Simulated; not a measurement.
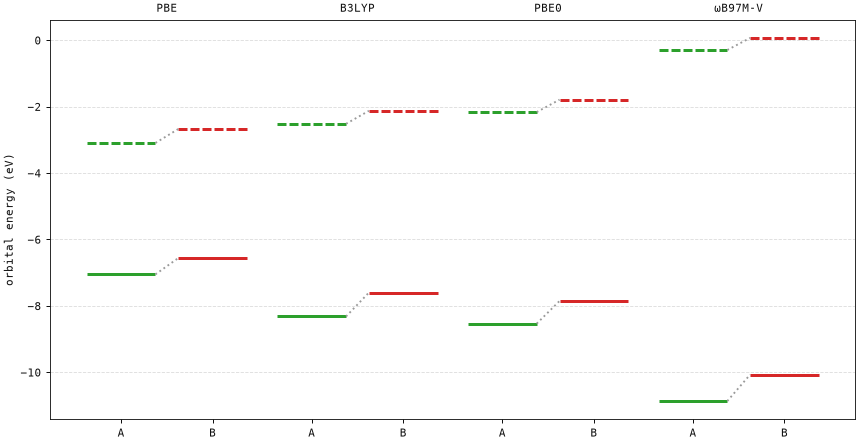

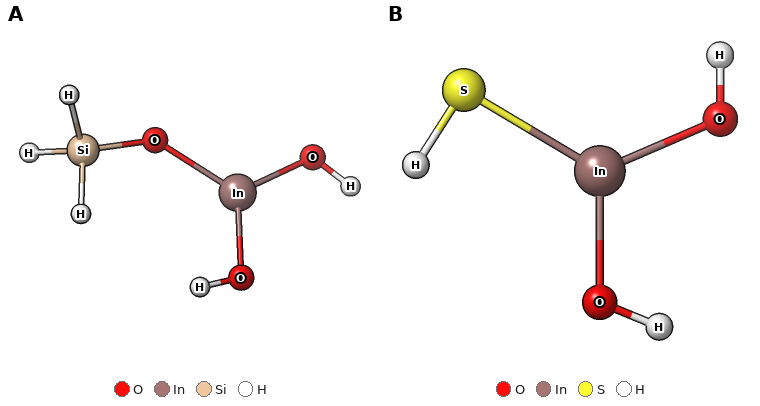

One change: A, InSiH₅O₃ (SMILES [OH][In]([OH])[O][SiH3]), becomes B, InH₃SO₂ (SMILES [OH][In]([OH])[SH]). SiH₃O (bound through O) on In is replaced by SH. HOMO (solid) and LUMO (dashed) computed in def2-TZVPP at PBE0-D4/def2-TZVP geometries, both minima by their frequencies, gas phase. Empty levels above zero depend strongly on the basis.

What does the change do to HOMO and LUMO?

Answer. PBE: the HOMO rises by 0.49 eV, the LUMO rises by 0.42 eV, and the separation goes from 3.96 to 3.89 eV. B3LYP: the HOMO rises by 0.72 eV, the LUMO rises by 0.39 eV, and the separation goes from 5.80 to 5.47 eV. PBE0: the HOMO rises by 0.68 eV, the LUMO rises by 0.38 eV, and the separation goes from 6.37 to 6.06 eV. ωB97M-V: the HOMO rises by 0.80 eV, the LUMO rises by 0.37 eV, and the separation goes from 10.57 to 10.14 eV.

Do the functionals agree on the effect?

Answer. They agree on the direction for both levels; the HOMO shift lies between 0.49 and 0.80 eV and the LUMO shift between 0.37 and 0.42 eV, while the separations themselves differ by up to 6.6 eV between functionals.

Caveats: core potentials past krypton; spin-orbit coupling is left out, and with In it can shift these values; one conformer of each flexible molecule.
